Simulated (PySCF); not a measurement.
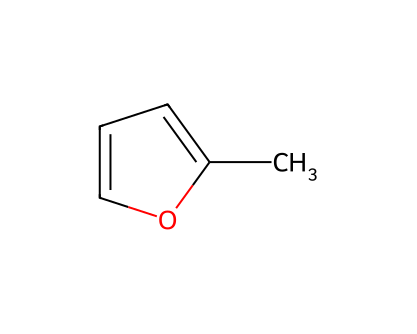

2D structure.

Question: Write the SMILES.

Answer: Cc1ccco1

Question: Give the formula, hydrogens included.

Answer: C5H6O.

Question: An optimisation with PBE0-D3(BJ)/def2-SVP gave a structure of which point group?

Answer: Cs.

The parts below concern this one geometry. Atoms keep their numbers from picture to picture. The computed structure is the end point of a PBE0-D3(BJ)/def2-SVP optimisation. No frequency run is at hand to confirm it as a minimum.

### Geometry

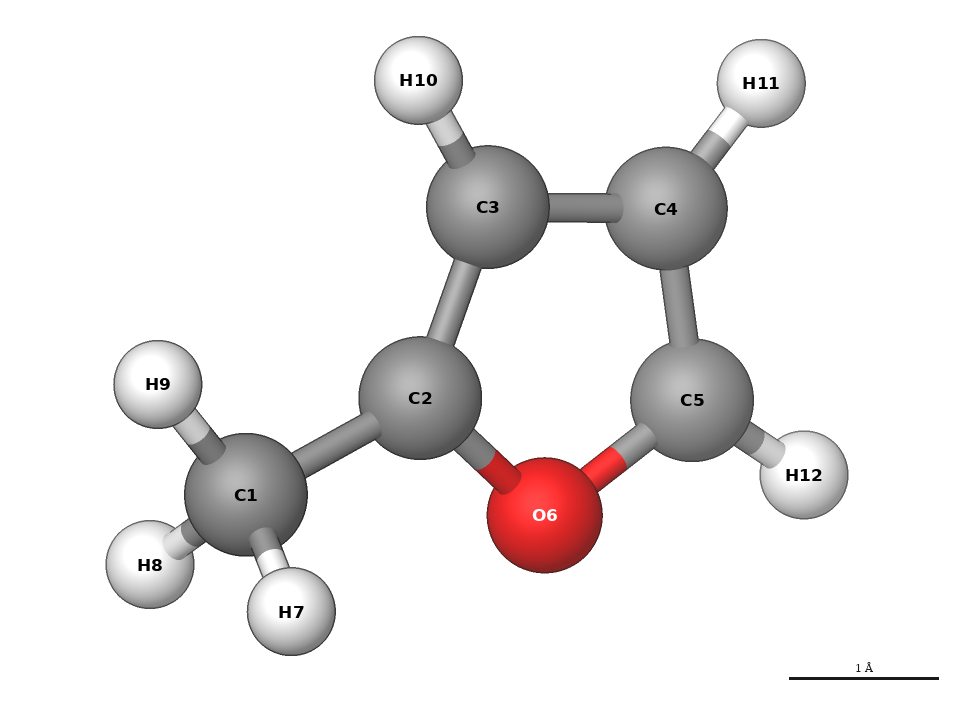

No frequency run is at hand to confirm it as a minimum.

What are the angles C1–C2–C3, C1–C2–O6, C2–C1–H7, C2–C1–H9, C2–C3–C4, C2–C3–H10, C3–C4–C5, C3–C4–H11, C4–C3–H10, C4–C5–O6, C4–C5–H12, C5–C4–H11?

| angle | degrees |
| --- | --- |
| C1–C2–C3 | 133.4 |
| C1–C2–O6 | 117.1 |
| C2–C1–H7 | 111.4 |
| C2–C1–H9 | 109.9 |
| C2–C3–C4 | 106.4 |
| C2–C3–H10 | 126.1 |
| C3–C4–C5 | 105.8 |
| C3–C4–H11 | 127.6 |
| C4–C3–H10 | 127.5 |
| C4–C5–O6 | 110.3 |
| C4–C5–H12 | 133.4 |
| C5–C4–H11 | 126.6 |

### NMR shielding

The questions are on isotropic NMR shieldings of the H atoms. No frequency run is at hand to confirm it as a minimum. Method: GIAO PBE0/pcSseg-1 NMR shielding, non-relativistic, gas phase (PySCF 2.14.0).

Question: Which H atom is the most shielded (lowest chemical shift)?

Answer: H9 (29.14 ppm).

Question: Which H atom is the least shielded (highest chemical shift)?

Answer: H12 (23.99 ppm).

Question: How wide is the range of H shifts?

Answer: 5.15 ppm.

List the isotropic NMR shieldings of the H atoms.

```json
{"atom": "H7", "σ (ppm)": "28.87"}
{"atom": "H8", "σ (ppm)": "28.87"}
{"atom": "H9", "σ (ppm)": "29.14"}
{"atom": "H10", "σ (ppm)": "25.14"}
{"atom": "H11", "σ (ppm)": "24.89"}
{"atom": "H12", "σ (ppm)": "23.99"}
```

### Quadrupole coupling

No frequency run is at hand to confirm it as a minimum. Electric field gradients from the ground-state density, PBE0/pcSseg-1 (PySCF 2.14.0), non-relativistic apart from any core potentials.

Give the largest field-gradient component, the quadrupole coupling constant and the asymmetry for 17O at O6 (Q = −25.6 mb).

```json
{"atom": "O6", "V_zz (a.u.)": "1.444", "e²qQ/h (MHz)": "−8.69", "η": "0.03"}
```

### Electronic properties

No frequency run is at hand to confirm it as a minimum. Properties computed with PBE0/pcSseg-1, gas phase (PySCF 2.14.0).

Computed properties:

- dipole moment: 0.57 D
- HOMO energy (Kohn–Sham orbital): −6.33 eV
- LUMO energy (Kohn–Sham orbital): 0.46 eV
- HOMO–LUMO gap: 6.80 eV

Wall times with 12 atoms in the input: PBE0/pcSseg-1 NMR shielding, 11 s; PBE0-D3(BJ)/def2-SVP geometry optimisation, 37 s. They ran on one thread of Intel Xeon at 2.3 GHz. The times give a sense of scale, and aren't a controlled comparison. The hosts were shared, so the times are rough.
